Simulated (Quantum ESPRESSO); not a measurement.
# Cu K-edge XANES of Cu (Copper, Fm-3m)

What does one-electron theory with a core hole give for the Cu K edge of Cu (Copper, Fm-3m)?

Calculated with Quantum ESPRESSO 7.5; X-ray absorption near-edge structure, plane-wave PAW PBE, one-electron final states by a Lanczos continued fraction.

### 1. The structure

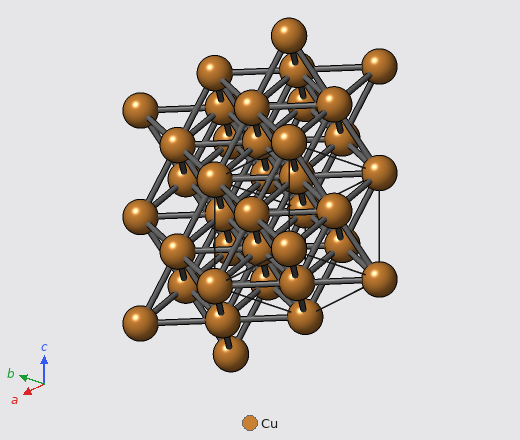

The starting structure, seen from a free direction (copper orange). 2×1×2 cells are drawn. This picture shows the conventional cell, with its axes. Some periodic images of atoms are drawn too.

As a file:

```cif
data_structure
_symmetry_space_group_name_H-M 'P 1'
_symmetry_Int_Tables_number 1
_cell_length_a 2.5562
_cell_length_b 2.5562
_cell_length_c 2.5562
_cell_angle_alpha 60.000
_cell_angle_beta 60.000
_cell_angle_gamma 60.000
_cell_volume 11.81
loop_
_atom_site_label
_atom_site_type_symbol
_atom_site_fract_x
_atom_site_fract_y
_atom_site_fract_z
_atom_site_occupancy
Cu1 Cu 0.00000 0.00000 0.00000 1
```

### 2. Ground state of the crystal

A plain self-consistent run shows whether there is a gap, which decides the set-up of the core-hole run.

The PAW data sets are made with ld1.x, with reconstruction data.

Contents of scf.in:

```
&control
   calculation='scf', prefix='x', pseudo_dir='../pp', outdir='tmp', tprnfor=.true.
/
&system
   ibrav=0, nat=1, ntyp=1, nbnd=10
   ecutwfc=60, ecutrho=340
   occupations='smearing', smearing='mv', degauss=0.015
/
&electrons
   conv_thr=1.0e-08, electron_maxstep=120
   mixing_beta=0.5
/
ATOMIC_SPECIES
Cu3 1.0 Cu.pbe-dn-kjpaw.UPF
CELL_PARAMETERS angstrom
  0.00000000 1.80750000 1.80750000
  1.80750000 0.00000000 1.80750000
  1.80750000 1.80750000 0.00000000
ATOMIC_POSITIONS crystal
Cu3  0.00000000 0.00000000 0.00000000
K_POINTS automatic
13 13 13 0 0 0
```

On the command line:

```sh
$ OMP_NUM_THREADS=1 mpirun --oversubscribe --bind-to none -np 4 pw.x -nk 4 -in scf.in > scf.out
```

The log of the run:

```text
     [... banner and references ...]
using ibrav=0 with symmetry is DISCOURAGED, use correct ibrav instead

     G-vector sticks info
     --------------------

     Using Slab Decomposition

     bravais-lattice index     =            0
     lattice parameter (alat)  =       4.8305  a.u.
     unit-cell volume          =      79.7006 (a.u.)^3
     number of atoms/cell      =            1
     number of atomic types    =            1
     number of electrons       =        11.00
     number of Kohn-Sham states=           10
     kinetic-energy cutoff     =      60.0000  Ry
     charge density cutoff     =     340.0000  Ry
     scf convergence threshold =      1.0E-08
     mixing beta               =       0.5000
     number of iterations used =            8  plain     mixing
     Exchange-correlation= SLA  PW   PBX  PBC
                           (   1   4   3   4   0   0   0)

     celldm(1)=   4.830501  celldm(2)=   0.000000  celldm(3)=   0.000000
     celldm(4)=   0.000000  celldm(5)=   0.000000  celldm(6)=   0.000000

     crystal axes: (cart. coord. in units of alat)
               a(1) = (   0.000000   0.707107   0.707107 )
               a(2) = (   0.707107   0.000000   0.707107 )
               a(3) = (   0.707107   0.707107   0.000000 )

     reciprocal axes: (cart. coord. in units 2 pi/alat)
               b(1) = ( -0.707107  0.707107  0.707107 )
               b(2) = (  0.707107 -0.707107  0.707107 )
               b(3) = (  0.707107  0.707107 -0.707107 )

     PseudoPot. #1 for Cu:     Pseudo is Projector augmented-wave + core cor, Zval = 11.0

     atomic species   valence    mass     pseudopotential
     Cu3              11.00     1.00000     Cu( 1.00)

     48 Sym. Ops., with inversion, found

   Cartesian axes

     site n.     atom                  positions (alat units)
         1        Cu3    tau(   1) = (   0.0000000   0.0000000   0.0000000  )

     number of k points=    84  Marzari-Vanderbilt smearing, width (Ry)=  0.0150
                       cart. coord. in units 2pi/alat
        k(    1) = (   0.0000000   0.0000000   0.0000000), wk =   0.0009103
        k(    2) = (   0.0543928   0.0543928  -0.0543928), wk =   0.0072827
        k(    3) = (   0.1087857   0.1087857  -0.1087857), wk =   0.0072827
        k(    4) = (   0.1631785   0.1631785  -0.1631785), wk =   0.0072827
        k(    5) = (   0.2175713   0.2175713  -0.2175713), wk =   0.0072827
[...]
k(   82) = (  -0.0543928  -0.4895355   0.7071068), wk =   0.0218480
        k(   83) = (   0.0000000  -0.4351426   0.6527140), wk =   0.0218480
        k(   84) = (  -0.0543928  -0.3807498   0.7071068), wk =   0.0218480

     Dense  grid:     8393 G-vectors     FFT dimensions: (  30,  30,  30)

     Smooth grid:     5029 G-vectors     FFT dimensions: (  24,  24,  24)

     Initial potential from superposition of free atoms

     starting charge      10.9998, renormalised to      11.0000
     Starting wfcs are    9 randomized atomic wfcs +    1 random wfcs
     Checking if some PAW data can be deallocated...

     per-process dynamical memory:    15.7 Mb

     Self-consistent Calculation

     iteration #  1     ecut=    60.00 Ry     beta= 0.50
     Davidson diagonalization with overlap
     ethr =  1.00E-02,  avg # of iterations =  4.1

     Threshold (ethr) on eigenvalues was too large:
     Diagonalizing with lowered threshold

     Davidson diagonalization with overlap
     ethr =  5.71E-04,  avg # of iterations =  1.2

     total energy              =    -213.06831407 Ry
     estimated scf accuracy    <       0.06265658 Ry

     iteration #  2     ecut=    60.00 Ry     beta= 0.50
     Davidson diagonalization with overlap
     ethr =  5.70E-04,  avg # of iterations =  2.1

     total energy              =    -213.08451687 Ry
     estimated scf accuracy    <       0.07890752 Ry

     iteration #  3     ecut=    60.00 Ry     beta= 0.50
[...]
ethr =  1.38E-09,  avg # of iterations =  1.0

     total energy              =    -213.09690312 Ry
     estimated scf accuracy    <       0.00000002 Ry

     iteration #  8     ecut=    60.00 Ry     beta= 0.50
     Davidson diagonalization with overlap
     ethr =  2.10E-10,  avg # of iterations =  1.1

     End of self-consistent calculation

          k = 0.0000 0.0000 0.0000 (   609 PWs)   bands (ev):

     3.2623   9.6564   9.6564   9.6564  10.4872  10.4872  35.5722  37.9675
    37.9675  37.9675

          k = 0.0544 0.0544-0.0544 (   621 PWs)   bands (ev):

     3.4773   9.6109   9.6967   9.6967  10.4719  10.4719  33.9369  36.3715
    37.3078  37.3078

          k = 0.1088 0.1088-0.1088 (   613 PWs)   bands (ev):

     4.1079   9.4995   9.7837   9.7837  10.4576  10.4576  29.9888  35.9786
    36.3536  36.3536

          k = 0.1632 0.1632-0.1632 (   616 PWs)   bands (ev):

     5.0970   9.4017   9.8208   9.8208  10.5321  10.5321  26.0453  35.5034
    35.6012  35.6012

          k = 0.2176 0.2176-0.2176 (   613 PWs)   bands (ev):

     6.2733   9.4981   9.7653   9.7653  10.7185  10.7185  22.3900  34.8871
    35.1015  35.1015

          k = 0.2720 0.2720-0.2720 (   613 PWs)   bands (ev):

[...]
k = 0.1088-0.0000 0.0000 (   617 PWs)   bands (ev):

[...]
k =-0.2720-0.3807 0.3807 (   624 PWs)   bands (ev):

[...]
k =-0.2176-0.3264 0.3264 (   618 PWs)   bands (ev):

[...]
k =-0.1632-0.2720 0.2720 (   618 PWs)   bands (ev):

[...]
k =-0.1088-0.2176 0.2176 (   622 PWs)   bands (ev):

[...]
k =-0.0544-0.1632 0.1632 (   618 PWs)   bands (ev):

[...]
k = 0.0000-0.1088 0.1088 (   618 PWs)   bands (ev):

[...]
k = 0.2176-0.0000 0.0000 (   621 PWs)   bands (ev):

[...]
k = 0.0000-0.2176 0.2176 (   618 PWs)   bands (ev):

[...]
k = 0.3264-0.0000 0.0000 (   632 PWs)   bands (ev):

[...]
k = 0.2176 0.1088 0.0000 (   620 PWs)   bands (ev):

[...]
k = 0.3264 0.1088 0.0000 (   619 PWs)   bands (ev):

[...]
k = 0.3807 0.1632-0.0544 (   624 PWs)   bands (ev):

[...]
k = 0.4351 0.2176-0.1088 (   625 PWs)   bands (ev):

[...]
k = 0.4351 0.1088 0.0000 (   628 PWs)   bands (ev):

[...]
k = 0.4895 0.1632-0.0544 (   627 PWs)   bands (ev):

[...]
k = 0.5439 0.1088 0.0000 (   627 PWs)   bands (ev):

[...]
k = 0.0000-0.5439 0.6527 (   630 PWs)   bands (ev):

[...]
k = 0.4351 0.2176 0.0000 (   626 PWs)   bands (ev):

[...]
k =-0.0544-0.3807 0.5983 (   630 PWs)   bands (ev):

[...]
k = 0.0000-0.3264 0.5439 (   637 PWs)   bands (ev):

[...]
k =-0.0544-0.4895 0.7071 (   630 PWs)   bands (ev):

     8.2480   8.5916   9.9230  10.6925  11.1751  15.7938  20.9516  21.8313
    23.0054  35.7655

          k = 0.0000-0.4351 0.6527 (   627 PWs)   bands (ev):

     8.4327   8.7621   9.6015  10.5388  11.1733  17.4132  19.4902  20.6163
    23.2819  36.9352

          k =-0.0544-0.3807 0.7071 (   630 PWs)   bands (ev):

     8.5349   9.0093   9.2502  10.4596  11.1743  17.5315  19.4936  21.4656
    21.9502  39.9742

     the Fermi energy is    12.8339 ev

!    total energy              =    -213.09690313 Ry
     total all-electron energy =     -3309.976669 Ry
     estimated scf accuracy    <          2.5E-11 Ry
     smearing contrib. (-TS)   =      -0.00013896 Ry
     internal energy E=F+TS    =    -213.09676417 Ry

     The total energy is F=E-TS. E is the sum of the following terms:
     one-electron contribution =     -28.03713930 Ry
     hartree contribution      =      30.62387724 Ry
     xc contribution           =     -44.62777697 Ry
     ewald contribution        =     -81.20905878 Ry
     one-center paw contrib.   =     -89.84666635 Ry

     convergence has been achieved in   8 iterations

     Forces acting on atoms (cartesian axes, Ry/au):

     atom    1 type  1   force =     0.00000000    0.00000000    0.00000000

     Total force =     0.000000     Total SCF correction =     0.000000

     XML data file, charge density, pseudopotentials, collected wavefunctions

=------------------------------------------------------------------------------=
   JOB DONE.
=------------------------------------------------------------------------------=
```

Elapsed: 3.4 s, on 4 MPI ranks of Intel Xeon 6975P-C (Granite Rapids), shared host; peak memory 0.06 GiB.

Absorbing atoms carry a label of their own (element plus a letter or digit), as the spectrum program needs them as separate species.

The mesh shows no gap, so the system is treated as a metal and the core electron is put at the Fermi level (neutral cell).

### 3. Spectrum without a core hole, Cu atom 1

This cheap baseline ignores the attraction of the hole: it shows the absorber's empty states as they are in the ground state.

The absorber has 12 Cu at 2.56 Å (cuboctahedral, site symmetry m-3m).

Contents of xspectra.in:

```
&input_xspectra
   calculation='xanes_dipole', edge='K'
   prefix='x', outdir='tmp', xiabs=1, xe0=12.8339
   xonly_plot=.false., x_save_file='xanes.sav'
   xniter=3000, xcheck_conv=20, xerror=0.005
   xcoordcrys=.false., xepsilon(1)=1, xepsilon(2)=0, xepsilon(3)=0
/
&plot
   xnepoint=413, xemin=-10, xemax=45, terminator=.true., cut_occ_states=.true.
   xgamma=0.4
/
&pseudos
   filecore='../Cu.wfc'
/
&cut_occ
   cut_desmooth=0.1, cut_stepl=0.05, cut_stepu=0.05, cut_ierror=1e-5
/
11 11 11 0 0 0
```

On the command line:

```sh
$ OMP_NUM_THREADS=1 mpirun --oversubscribe --bind-to none -np 4 xspectra.x -nk 4 -in xspectra.in > xspectra.out
```

The log of the run:

```text
     [... banner and references ...]
Reading input_file

     calculation: xanes_dipole

     xepsilon  [cartesian coordinates]:   1.000000   0.000000   0.000000

     xonly_plot: FALSE
        => complete calculation: Lanczos + spectrum plot

     filecore (core-wavefunction file): ../Cu.wfc

     main plot parameters:
        cut_occ_states: TRUE
        gamma_mode:  constant
        -> using xgamma [eV]:  0.40
        xemin [eV]: -10.00
        xemax [eV]:  45.00
        xnepoint:  413
        xe0 [eV]:  12.833900 (energy zero read in input file)

[...]
Results of STEP 1 successfully written in x_save_file
     x_save_file name:
     ->  xanes.sav
     x_save_file version:  2

     ... End STEP 1 ...

     ... Begin STEP 2 ...

     The spectrum is calculated using the following parameters:
        xe0 [eV]:   12.8339
        the occupied states are elimintate from the spectrum
        xemin [eV]: -10.00
        xemax [eV]:  45.00
        xnepoint:  413
        constant broadening parameter [eV]:    0.400
        Core level energy [eV]:  -8979.
         (from electron binding energy of neutral atoms in X-ray data booklet)

     Cross-section successfully written in xanes.dat

     ... End STEP 2 ...

                                END JOB XSpectra
```

Wall time 9.2 s (4 MPI ranks); peak memory 0.12 GiB; 36 s of CPU time.

The core hole lives too briefly for so narrow a line (tabulated full width 1.6 eV). The run keeps xgamma small, and the tables are broadened afterwards: Lorentzian half width 0.78 eV up to 4 eV, rising linearly to 1.75 eV at 25 eV (not a setting of the program: the run's 0.4 eV curve was folded afterwards with a further Lorentzian).

The Cu K spectrum, Cu atom 1, no core hole (energy from the energy zero of the input (xe0, at the border of filled and empty states); intensity scaled to a mean of 1 over the first 20 eV; folded afterwards to Lorentzian half width 0.78 eV up to 4 eV, rising linearly to 1.75 eV at 25 eV; the points at xe0, where the cut of filled states can leave a spike, are interpolated):

```tsv
E (eV)	intensity
-2.0	0.10
-0.5	0.23
1.0	0.49
2.5	0.57
4.0	0.56
5.5	0.70
7.0	0.69
8.5	0.90
10.0	1.03
11.5	1.26
13.0	1.43
14.5	1.47
16.0	1.40
17.5	1.33
19.0	1.28
20.5	1.40
22.0	1.58
23.5	1.53
25.0	1.43
26.5	1.40
28.0	1.21
29.5	1.20
31.0	1.19
```

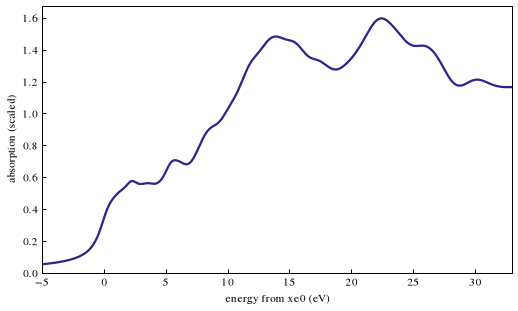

The Cu K edge, Cu atom 1, no core hole: main maxima at 13.9 and 22.4 eV.

Main maxima below 30 eV (height): 13.9 eV (1.48) and 22.4 eV (1.60). A K edge sees empty p states on the absorber.

### 4. Supercell without a hole, the energy reference

The photon energy needs a difference of total energies, so the cell and mesh of the coming hole run are first run without a hole.

Contents of scf.in:

```
&control
   calculation='scf', prefix='x', pseudo_dir='../pp', outdir='tmp', tprnfor=.true.
/
&system
   ibrav=0, nat=13, ntyp=1, nbnd=89
   ecutwfc=60, ecutrho=340
   occupations='smearing', smearing='mv', degauss=0.015
/
&electrons
   conv_thr=1.3e-07, electron_maxstep=120
   mixing_beta=0.5
/
ATOMIC_SPECIES
Cu 1.0 Cu.pbe-dn-kjpaw.UPF
CELL_PARAMETERS angstrom
  -1.80750000 5.42250000 0.00000000
  5.42250000 0.00000000 1.80750000
  0.00000000 -1.80750000 -5.42250000
ATOMIC_POSITIONS crystal
Cu   0.00000000 0.00000000 0.00000000
Cu   0.38461538 0.46153846 0.15384615
Cu   0.15384615 0.38461538 0.46153846
Cu   0.46153846 0.15384615 0.38461538
Cu   0.76923077 0.92307692 0.30769231
Cu   0.23076923 0.07692308 0.69230769
Cu   0.53846154 0.84615385 0.61538462
Cu   0.07692308 0.69230769 0.23076923
Cu   0.84615385 0.61538462 0.53846154
Cu   0.69230769 0.23076923 0.07692308
Cu   0.30769231 0.76923077 0.92307692
Cu   0.61538462 0.53846154 0.84615385
Cu   0.92307692 0.30769231 0.76923077
K_POINTS automatic
5 5 5 0 0 0
```

On the command line:

```sh
$ OMP_NUM_THREADS=1 mpirun --oversubscribe --bind-to none -np 4 pw.x -nk 4 -in scf.in > scf.out
```

The log of the run:

```text
     [... banner and references ...]
[banner, memory and clock lines left out]
NOTICE: Bravais lattice has wrong number ( 3) of symmetries - symmetries are disabled
     Found identity + (  0.3846  0.4615  0.1538) symmetry
     This is a supercell, fractional translations are disabled
     using ibrav=0 with symmetry is DISCOURAGED, use correct ibrav instead

     G-vector sticks info

     bravais-lattice index     =            0
[...]
atom    3 type  1   force =     0.00001558   -0.00001897   -0.00000975
[...]
atom   12 type  1   force =    -0.00002780    0.00003244    0.00003206
     atom   13 type  1   force =     0.00000499    0.00000164    0.00003373

     Total force =     0.000201     Total SCF correction =     0.000353
     SCF correction compared to forces is large: reduce conv_thr to get better values

     XML data file, charge density, pseudopotentials, collected wavefunctions
[key lines of the parts left out:]
!    total energy              =   -2770.25833669 Ry
the Fermi energy is    12.6984 ev
convergence has been achieved in  10 iterations
```

Wall time 3 min (4 MPI ranks); peak memory 0.41 GiB.

Reference energy: -585448.829 eV with the cores included.

### 5. The atom with a core hole

The frozen core must hold the hole, so the absorber gets a data set of its own.

Contents of Cu.pbe-dn-kjpaw-1sch.ld1.in:

```
&input
   title='Cu', zed=29., rel=1, iswitch=3, dft='PBE',
   config='1s1 2s2 2p6 3s2 3p6 4s2 4p0 3d10'
/
&inputp
   file_pseudopw='Cu.pbe-dn-kjpaw-1sch.UPF', author='',
   lpaw=.true.,
   pseudotype=3,
   lloc=-1,
   rcloc=1.9,
   which_augfun='PSQ',
   rmatch_augfun_nc=.true.,
   nlcc=.true.,
   new_core_ps=.true.,
   rcore=1.0,
   tm=.true.,
   zval=12,
   lgipaw_reconstruction=.true., use_paw_as_gipaw=.true.
/
6
4S  1  0  2.00  0.00  1.17  2.10  0.0
4S  1  0  0.00  6.10  1.17  2.10  0.0
4P  2  1  0.00  0.00  1.17  2.10  0.0
4P  2  1  0.00  6.30  1.17  2.10  0.0
3D  3  2  10.00  0.00  1.17  1.80  0.0
3D  3  2  0.00  -0.20  1.17  1.80  0.0
```

On the command line:

```sh
$ ld1.x < Cu.pbe-dn-kjpaw-1sch.ld1.in > Cu.pbe-dn-kjpaw-1sch.ld1.out
```

The log of the run:

```text
     [... banner and references ...]
PAW data will be used for GIPAW calculation
     --------------------------- All-electron run ----------------------------

     Cu
     scalar relativistic calculation

     atomic number is 29.00
     dft =PBE   lsd =0 sic =0 latt =0  beta=0.20 tr2=1.0E-14
     Exchange-correlation= PBE
                           (   1   4   3   4   0   0   0)
     mesh =1199 r(mesh) = 100.25372 a.u. xmin = -7.00 dx = 0.01250
     1 Ry =  13.60569312 eV, c = 137.03599908

     n l     nl                  e(Ry)          e(Ha)          e(eV)
     1 0     1S 1( 1.00)      -675.1085      -337.5543     -9185.3196
     2 0     2S 1( 2.00)       -83.2335       -41.6168     -1132.4499
     2 1     2P 1( 6.00)       -73.6058       -36.8029     -1001.4582
[...]
3 2     3D 1(10.00)        -0.7684        -0.3842       -10.4546

     final scf error:  5.5E-15 reached in  27 iterations

     Etot =   -2647.349550 Ry,   -1323.674775 Ha,  -36019.025565 eV

     Ekin =    2680.087223 Ry,    1340.043612 Ha,   36464.444304 eV
     Encl =   -6545.180104 Ry,   -3272.590052 Ha,  -89051.711925 eV
     Eh   =    1336.334695 Ry,     668.167348 Ha,   18181.759773 eV
     Exc  =    -118.591365 Ry,     -59.295682 Ha,   -1613.517718 eV

     normalization and overlap integrals

     s(1S/1S) =  1.000000  <r> =   0.0516  <r2> =    0.0036  r(max) =   0.0341
     s(1S/2S) = -0.004174
     s(1S/3S) = -0.001549
     s(1S/4S) = -0.000361
     s(2S/2S) =  1.000000  <r> =   0.2293  <r2> =    0.0620  r(max) =   0.1911
[...]
s(2P/2P) =  1.000000  <r> =   0.1989  <r2> =    0.0485  r(max) =   0.1526
     s(2P/3P) = -0.000740
     s(2P/4P) = -0.000101
     s(3S/3S) =  1.000000  <r> =   0.6899  <r2> =    0.5503  r(max) =   0.5961
[...]
Encl =   -6545.180104 Ry,   -3272.590052 Ha,  -89051.711925 eV
     Eh   =    1336.334695 Ry,     668.167348 Ha,   18181.759773 eV
     Exc  =    -118.591365 Ry,     -59.295682 Ha,   -1613.517718 eV

     normalization and overlap integrals

[...]
s(2S/4S) = -0.000209
     s(2P/2P) =  1.000000  <r> =   0.1989  <r2> =    0.0485  r(max) =   0.1526
     s(2P/3P) = -0.000740
     s(2P/4P) = -0.000101
     s(3S/3S) =  1.000000  <r> =   0.6899  <r2> =    0.5503  r(max) =   0.5961
     s(3S/4S) = -0.000122
     s(3P/3P) =  1.000000  <r> =   0.7150  <r2> =    0.6044  r(max) =   0.5961
     s(3P/4P) = -0.000063
     s(4S/4S) =  1.000000  <r> =   2.6944  <r2> =    8.5397  r(max) =   2.1334
     s(4P/4P) =  1.000000  <r> =   4.3150  <r2> =   22.9470  r(max) =   3.0655
     s(3D/3D) =  1.000000  <r> =   0.9065  <r2> =    1.1180  r(max) =   0.5671

     ------------------------ End of All-electron run ------------------------

     ---------------------- Testing the pseudopotential ----------------------

     Cu
     scalar relativistic calculation

     atomic number is 29.00   valence charge is 12.00
     dft = SLA  PW   PBX  PBC   lsd =0 sic =0 latt =0  beta=0.20 tr2=1.0E-14
     mesh =1199 r(mesh) = 100.25372 xmin = -7.00 dx = 0.01250

     n l     nl             e AE (Ry)        e PS (Ry)    De AE-PS (Ry)
     1 0     4S   1( 2.00)       -0.43010       -0.43010        0.00000
     2 1     4P   1( 0.00)       -0.08573       -0.08573        0.00000
     3 2     3D   1(10.00)       -0.76840       -0.76840        0.00001

     eps = 4.8E-15  iter =  4

     Etot =   -2647.349550 Ry,   -1323.674775 Ha,  -36019.025565 eV
     Etotps =  -219.696561 Ry,    -109.848280 Ha,   -2989.123989 eV

     Ekin =     227.976612 Ry,     113.988306 Ha,    3101.779824 eV
     Encl =    -452.291976 Ry,    -226.145988 Ha,   -6153.745827 eV
     Ehrt =     123.210159 Ry,      61.605080 Ha,    1676.359616 eV
     Ecxc =    -118.591356 Ry,     -59.295678 Ha,   -1613.517601 eV
     (Ecc =     -20.665432 Ry,     -10.332716 Ha,    -281.167520 eV)

     ---------------------- End of pseudopotential test ----------------------
```

Wall time 0.9 s (1 MPI rank); peak memory 0.13 GiB.

Removing the core electron and adding it to the valence shell costs the free atom 9011.2 eV.

(Continued in part 2 of 3.)

[Banner, clock and machine lines of the logs are left out without a mark of their own.]

[Logs are printed without paths, hosts, clocks, repeated set-up lines and the standing remarks that a program may print on its own settings, such as how far it seeks lower states.]

[Hosts, paths, dates, database ids (printed as entryN), source tags and the programs' standing remarks are cut or masked in the printed files.]

[Lists of maxima count a maximum above −3 eV only where it reaches 4 % of the highest in the window and stands out from its surroundings by 2 % of it (1.5 % where it reaches 55 %); shoulders and weaker maxima are passed over, and of the rest the first, up to two pre-edge ones and the few strongest are named.]
